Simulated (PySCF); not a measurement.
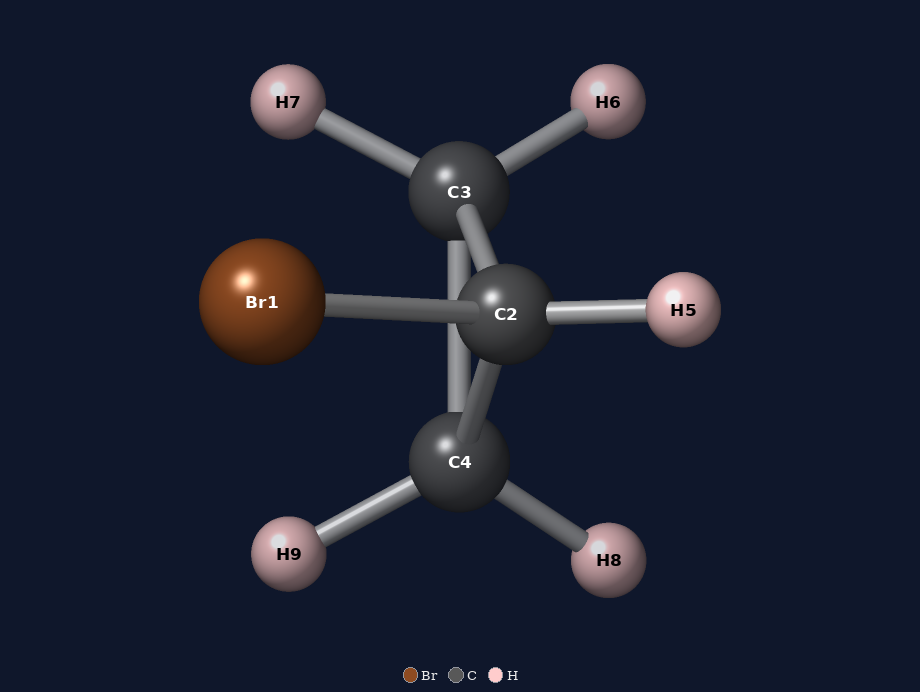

Computed geometry: GFN2-xTB optimisation. No frequency run is at hand to confirm it as a minimum. Level of theory: B3LYP/pcJ-1 (pcSseg-1 on Br) indirect spin-spin coupling, non-relativistic, gas phase (PySCF 2.14.0). Isotopes: 13C, 1H.

Give the spin–spin coupling constants of these pairs, with the number of bonds between them: C2/C4, C3/H7, C3/H6, C4/H8, C2/H8, H6/H7, H8/H9, H5/H9, H6/H9, H6/H8, H7/H9.

```tsv
pair	bonds apart	J (Hz)
C2, C4	1	15.4
C3, H7	1	172.7
C3, H6	1	166.5
C4, H8	1	166.6
C2, H8	2	−0.7
H6, H7	2	−7.7
H8, H9	2	−7.7
H5, H9	3	4.4
H6, H9	3	8.1
H6, H8	3	11.9
H7, H9	3	12.7
```

The geometry is semi-empirical. Around Br such bond lengths and angles can be off by a tenth of an ångström or more and by several degrees, and values that hang on the shape move with them.

Timing: the PySCF run behind this (9 atoms in its input) took 34 s of wall time on one thread (processor not recorded).
